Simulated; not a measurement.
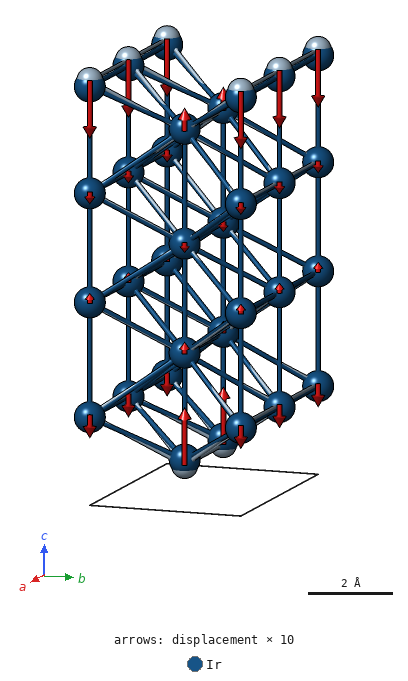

This is a relaxation of a slab of composition Ir (cut from the Fm-3m phase). The starting structure is drawn faded, the final one solid; red arrows show the displacements, 10 times their true length.

A ball-and-stick model of the 2 × 1 repeat of the cell, outlined in the plane, without the vacuum, seen slightly off an axis.

The slab is the (1 1 0) face of Ir.

Level of theory: DFT PBE, scalar-relativistic, plane waves, PAW.

The input:
```yaml
crystal:
  lattice:
    - [2.7369673413, 0.0, 0.0]
    - [0.0, 3.8706563338, 0.0]
    - [0.0, 0.0, 24.5793856945]
  atoms:
    - { symbol: Ir, position: [0.5, 0.5, 0.3051337447] }
    - { symbol: Ir, position: [0.0, 0.0, 0.3608098177] }
    - { symbol: Ir, position: [0.5, 0.5, 0.4164858906] }
    - { symbol: Ir, position: [0.0, 0.0, 0.4721619635] }
    - { symbol: Ir, position: [0.5, 0.5, 0.5278380365] }
    - { symbol: Ir, position: [0.0, 0.0, 0.5835141094] }
    - { symbol: Ir, position: [0.5, 0.5, 0.6391901823] }
    - { symbol: Ir, position: [0.0, 0.0, 0.6948662553] }
basis:
  ecutwfc: 420
kpoints:
  mp_grid: { grid: [13, 9, 1] }
hamiltonian:
  xc: pbe
scf:
  occupations: { method: gaussian, width: 0.1 }
output:
  forces: true
  eigenvalues: true
  write_density: true
  write_potential: true
  elf: true
  volumetric_format: npy
relax:
  adjacent_minimum: "off"
  f_tol: 0.02
  max_steps: 60
efield:
  axis: 3
  dipole_correction: true
  ramp_width: 0.04
```

Run as
```bash
dft run input.yaml --threads 4 --pin off --max-ram 9216MiB --backend cpu --events-out ev --progress --plain --runs-dir out
```

**What did the optimiser do to the structure, and how much energy did it gain?**

After 4 geometry steps the energy has fallen by 0.284 eV per cell of the calculation. The largest force component goes from 1.6 to 0.013 eV/Å. The largest moves relative to the structure's centre, 0.14 Å, are those of Ir1 and Ir8. Ir8 goes along the normal (−c). The cell stays as it was. Among the contacts that change: Ir1–Ir3 2.737 → 2.624 Å, Ir1–Ir2 2.737 → 2.642 Å, Ir2–Ir4 2.737 → 2.821 Å, Ir3–Ir5 2.737 → 2.681 Å. The run took 2.2 min on 4 threads of Arm Neoverse V1 (shared host), peak memory 1.1 GiB.
